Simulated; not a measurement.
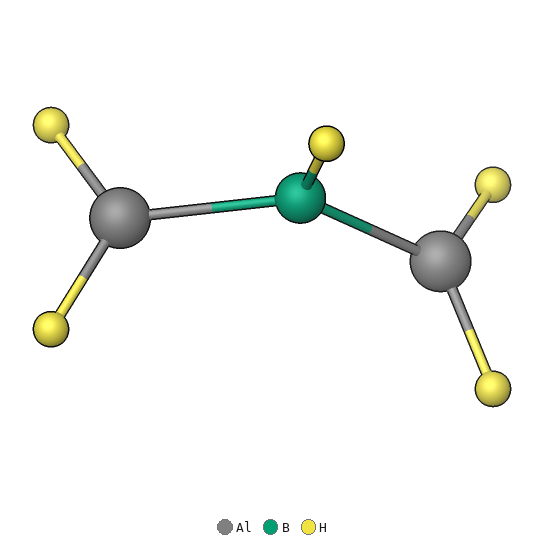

Simulated data, not a measurement (program: the program).

A ball-and-stick model of a molecule. Every bond is drawn as one stick, whatever its order.

Which formula does it have?

Al₂BH₅, 8 atoms: 2 aluminium, 1 boron and 5 hydrogen.

Write the SMILES.

[AlH2][BH][AlH2]

Name functional groups in it.

Among them: B–H bond.

Count the bonded pairs by element.

4 Al–H, 2 Al–B, 1 B–H.

The PBE0-D4/def2-TZVP relaxation behind this (8 atoms in its input) needed 58 s (wall time) on 2 threads of Arm Neoverse V1. The host was shared, so the time is rough. The program was a development build.
